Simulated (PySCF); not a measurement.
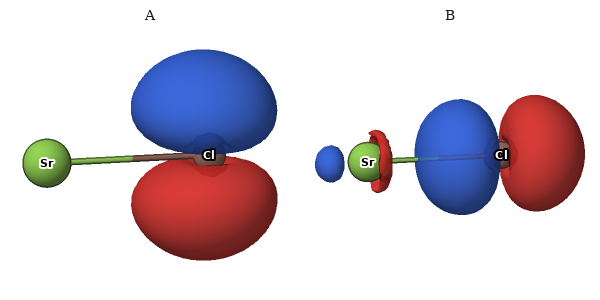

*SrCl (doublet). Two frontier β-spin orbitals, each drawn at the value that holds 80 % of its norm (red and blue are the two phases), in no order; of a degenerate pair one member is drawn.*

Theory: PBE0/x2c-TZVPPall, spin-free X2C-1e, Gaussian nucleus, at a bond length of 2.567 Å (PySCF 2.14.0).

**Label each orbital by symmetry, say whether it is occupied, and order them by energy.**

Orbital B: σ, occupied in this spin, −8.22 eV; mainly on Cl (90 %).
Orbital A: π, occupied in this spin, −7.81 eV; mainly on Cl (95 %).
